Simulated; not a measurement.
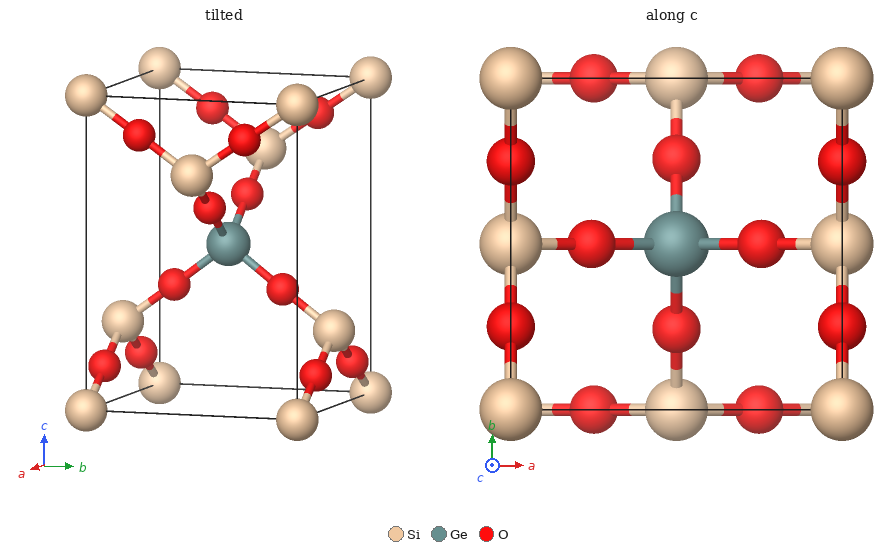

Shown here is a ball-and-stick view of the crystal, taken slightly off an axis and along the c axis. The frame is the conventional unit cell; atoms at its boundary are shown with their periodic copies.

Si3GeO8, space group P-4m2 (No. 115), a = 5.361 Å, b = 5.361 Å, c = 7.618 Å, α = 90.00°, β = 90.00°, γ = 90.00°. Starting structure: a structure type filled with these elements by a generator (whether the compound takes this form wasn't checked). Earlier steps of the study, as a rule a relaxation of our own, may have changed the cell and positions, so they can lie some per cent off the listed ones. A calculation with the program used it as input.

This one geometry was computed with an electronic-structure code (DFT, plane waves, PAW) at three levels of theory: PBE, r2SCAN and PBEsol.

Q: Which level gives the highest pressure at this volume, and what does that say about its equilibrium volume?

A: Highest: PBE (0.0 GPa), which points to the largest equilibrium volume. Lowest, with the smallest volume: r2SCAN (-3.7 GPa). Levels within 0.5 GPa of each other can't be told apart.

Q: How does the band gap change with the level of theory?

A: PBE: a gap of 4.61 eV, indirect; PBEsol: a gap of 4.61 eV, indirect; r2SCAN: a gap of 5.33 eV, indirect.

Q: Collect the results in a table.

A:
| level | cutoff (eV) | k-mesh of the run's cell | gap (eV) | pressure (GPa) |
| --- | --- | --- | --- | --- |
| PBE | 420 | 4×4×4 | 4.61 | 0.0 |
| r2SCAN | 500 | 4×4×4 | 5.33 | -3.7 |
| PBEsol | 420 | 4×4×4 | 4.61 | -2.0 |

Gaps are taken on the k-mesh, the band path or extra points of each run.

Wall-clock times with 12 atoms in the input: PBE single point, 11 s; PBEsol single point, 11 s; r2SCAN single point, 20 s. They ran on 4 threads of AMD EPYC 9R45 (Zen 5). Launch command: `dft run input.yaml --threads 4 --pin off --max-ram 8192MiB --backend cpu --events-out ev --progress --plain --runs-dir out`. This isn't a like-for-like benchmark. The hosts were shared, so the times are rough. The program was a development build.
